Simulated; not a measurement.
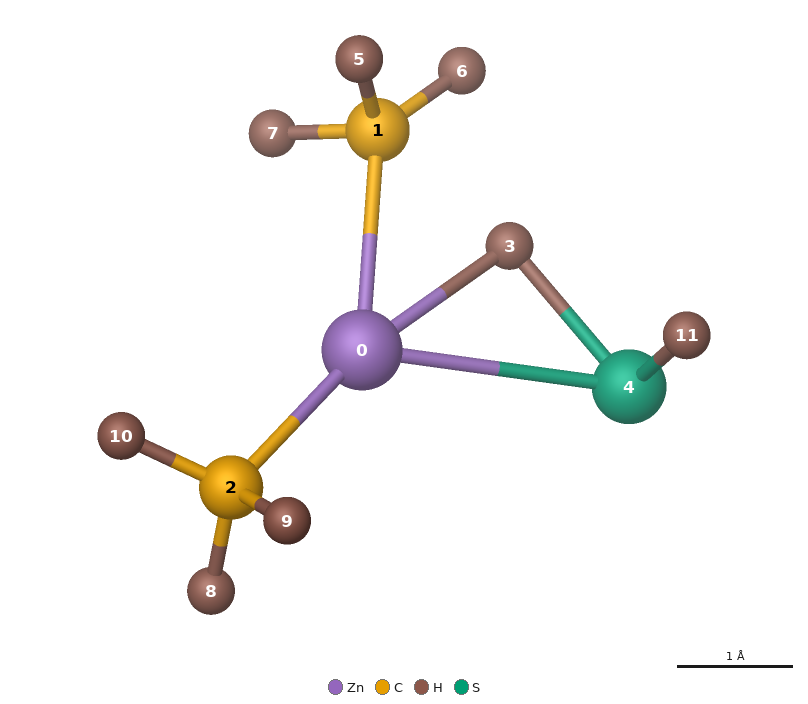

Starting geometry of the run. Atoms are numbered from 0, in the order of the input.

The calculation was set up as follows.

```yaml
crystal:
  periodic: [false, false, false]
  atoms:
    - {symbol: Zn, position_ang: [-0.220207, -0.276833, -0.046975]}
    - {symbol: C, position_ang: [0.908037, 1.195018, 0.969687]}
    - {symbol: C, position_ang: [-0.462614, -2.189905, -0.298270]}
    - {symbol: H, position_ang: [-0.218823, 1.563380, -0.015108]}
    - {symbol: S, position_ang: [-1.431583, 1.675013, -1.086355]}
    - {symbol: H, position_ang: [1.916049, 0.944356, 0.626171]}
    - {symbol: H, position_ang: [0.867520, 2.286681, 1.044131]}
    - {symbol: H, position_ang: [0.771984, 0.817718, 1.988360]}
    - {symbol: H, position_ang: [-1.479639, -2.470447, -0.015202]}
    - {symbol: H, position_ang: [-0.326198, -2.446495, -1.351292]}
    - {symbol: H, position_ang: [0.239197, -2.776093, 0.297026]}
    - {symbol: H, position_ang: [-0.563623, 1.677707, -2.112171]}
basis:
  gaussian: {orbitals: def2-SVP}
hamiltonian: {xc: {name: B3LYP}, dispersion: d4}
md: {n_steps: 40, timestep: 0.5, temperature: 100, ensemble: nve, seed: 191, initial_velocities: maxwell_boltzmann}
```

It was started with:

```sh
dft run in.yaml --threads 8 --pin off --events-out ev --progress --plain --max-ram 19148MiB
```

What the program printed (its end):

```
mean field -61448.89527643 eV, -2258.2052498516 hartree, gradient 8.2e-6 eV, S^2 0.000000; 0 other end points of the search recorded, 0 dependent functions left out
the calculation of the forces begins
reference -61448.89553220 eV, -2258.2052592510 hartree; 33, 33 occupied and 84, 84 virtual orbitals, 1254 factors
md step    39: t =    19.50 fs  T =   220.5 K  F+E_penalty+E_count = -61449.24913519 eV  E_kin = 0.285081 eV  conserved = -61448.96405378 eV  (31 SCF iters, 3 dispersion substeps)
these checks for a lower state are left out or cut short: starts, cluster_reference, orbital_swaps, neighbouring_geometries, increment
1254 factors; integrals over basis functions are off by at most 4.8e-4 eV
mean field -61448.92752777 eV, -2258.2064350666 hartree, gradient 1.0e-5 eV, S^2 0.000000; 0 other end points of the search recorded, 0 dependent functions left out
the calculation of the forces begins
reference -61448.92778348 eV, -2258.2064444635 hartree; 33, 33 occupied and 84, 84 virtual orbitals, 1254 factors
1254 factors; integrals over basis functions are off by at most 4.8e-4 eV
mean field -61448.92752777 eV, -2258.2064350666 hartree, gradient 1.0e-5 eV, S^2 0.000000; 1 other end points of the search recorded, 0 dependent functions left out
the calculation of the forces begins
reference -61448.92778348 eV, -2258.2064444635 hartree; 33, 33 occupied and 84, 84 virtual orbitals, 1254 factors
md step    40: t =    20.00 fs  T =   245.1 K  F+E_penalty+E_count = -61449.28108648 eV  E_kin = 0.316803 eV  conserved = -61448.96428373 eV  (28 SCF iters, 3 dispersion substeps)
Total energy: -61449.28134218 eV, -2258.2194375063 hartree
Atom 0 at    -0.227681    -0.275014    -0.032310 Å, force     1.000519     0.385996     1.003704 eV/Å
Atom 1 at     0.941754     1.131978     0.973938 Å, force    -0.008040     0.067240     0.218772 eV/Å
Atom 2 at    -0.438492    -2.174675    -0.309096 Å, force    -0.180844    -0.590397    -0.493527 eV/Å
Atom 3 at    -0.382889     1.908133    -0.271609 Å, force     0.056697     0.273293     0.016049 eV/Å
Atom 4 at    -1.441242     1.685039    -1.103242 Å, force    -0.637805     0.327695    -0.994695 eV/Å
Atom 5 at     1.986774     0.958343     0.689877 Å, force     0.310349     0.266934    -0.500700 eV/Å
Atom 6 at     0.778633     2.255125     1.062349 Å, force     0.150100    -0.956283    -0.165271 eV/Å
Atom 7 at     0.984461     0.756611     2.002947 Å, force    -0.384336     0.020787     0.503769 eV/Å
Atom 8 at    -1.467651    -2.520685    -0.093775 Å, force     0.142261    -0.016978    -0.079314 eV/Å
Atom 9 at    -0.208959    -2.422788    -1.368988 Å, force    -0.158526    -0.033592     0.234893 eV/Å
Atom 10 at     0.260928    -2.768041     0.310969 Å, force    -0.101372     0.184573     0.000194 eV/Å
Atom 11 at    -0.642047     1.562912    -2.205592 Å, force    -0.189003     0.070732     0.256126 eV/Å
Dipole moment:    -0.051076     0.233716    -0.282921 e Å
```

Self-consistency was reached.

Cost: the calculation behind this (12 atoms in its input) needed 46 s (wall time) on 8 threads of Arm Neoverse V2. The host was shared, so the time is rough. The program was a development build.
